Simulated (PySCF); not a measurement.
```xyz
16
charge 0, multiplicity 1
C     2.2581   -0.8062   -2.0111
S     1.7935   -0.2100   -0.2713
O     1.9826    1.1588   -0.5005
C    -0.0695   -0.2992   -0.2584
C    -0.7719    0.5685   -0.9748
C    -2.1205    0.6670   -0.8194
N    -2.7691   -0.1155    0.0598
C    -2.2178   -1.1782    0.6911
C    -0.8236   -1.1358    0.7127
H     2.2830    0.0855   -2.4760
H     1.5607   -1.4541   -2.5267
H     3.2077   -1.2889   -1.6672
H    -0.0924    1.0573   -1.6592
H    -2.7897    1.4122   -1.3320
H    -2.8717   -1.5940    1.3926
H    -0.2950   -1.7252    1.5906
```

Geometry: a frame of a GFN2-xTB molecular-dynamics simulation, not a minimum.

Work out the structure from the coordinates.

It has 16 atoms: 6 carbon, 7 hydrogen, 1 nitrogen, 1 oxygen and 1 sulfur (C₆H₇NOS). Its SMILES string is `C[S@@](=O)c1ccncc1`. Independent rings (smallest set): 1 of 6 members, 1 of them aromatic. Among its groups: sulfoxide. Coordination, clear cases only: 1 S trigonal pyramidal; 4 C trigonal planar; 1 N bent.

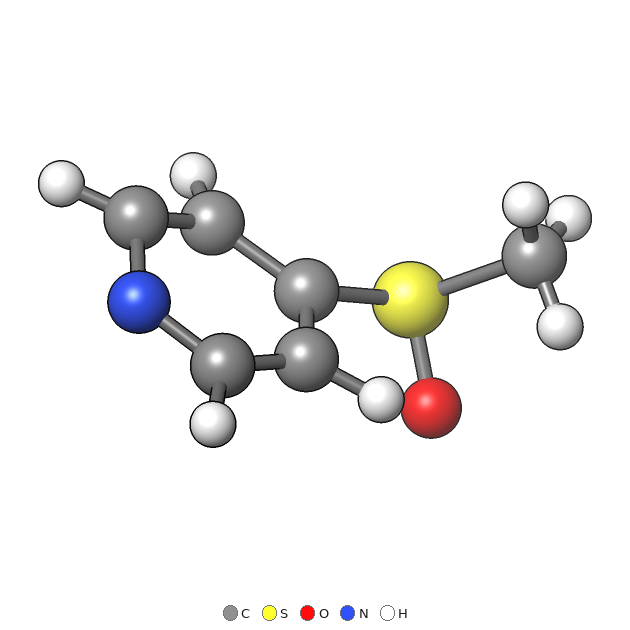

Run time: the PBE0/pcSseg-1 NMR shielding run behind this (16 atoms in its input) took 70 s of wall time on one thread (processor not recorded).
